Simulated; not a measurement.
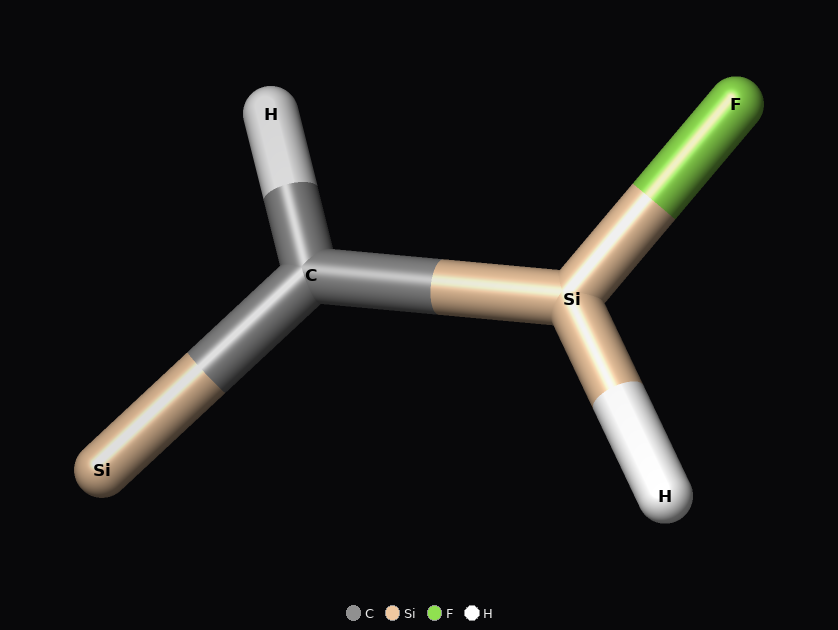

State: charge +1, singlet. Computed geometry: PBE0-D4/def2-TZVP optimisation. No frequency run is at hand to confirm it as a minimum. Method: RKS PBE0-D4/def2-TZVPP.

What is the HOMO energy (Kohn–Sham orbital)?

−13.34 eV.

Estimate the LUMO energy (Kohn–Sham orbital).

−8.26 eV.

Run time: the PBE0-D4/def2-TZVPP run behind this (6 atoms in its input) took 4 s (wall time) on 2 threads of Arm Neoverse V2. The host was shared, so the time is rough. The program was a development build.
